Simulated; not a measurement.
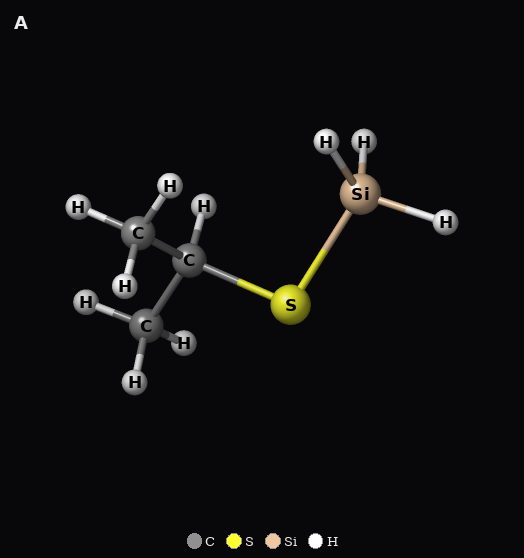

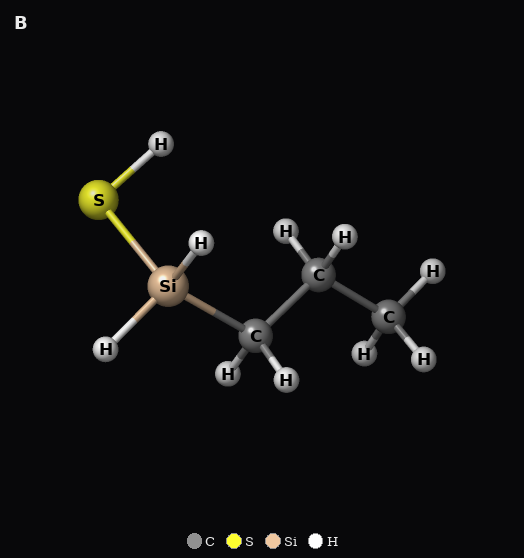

2 stationary structures of one formula. Geometries: PBE-D4/def2-SVP. Electronic energies: PBE-D4/def2-SVP, without zero-point energy. No frequency run is at hand to confirm each as a minimum. Each is one conformer, not always the lowest.

Question: Are they conformers, stereoisomers or constitutional isomers?

Answer: They are constitutional isomers of C3H10SSi: A `CC(C)S[SiH3]`, B `CCC[SiH2]S`.

Question: Which structure is the most stable?

Answer: B is lowest; A lies 8.9 kcal/mol above it.

Of two timed runs behind this (inputs of 15 atoms), the shorter needed 15 s of wall time and the longer 22 s, on 2 threads of AMD EPYC 7R13. The hosts were shared, so the times are rough. The program was a development build.
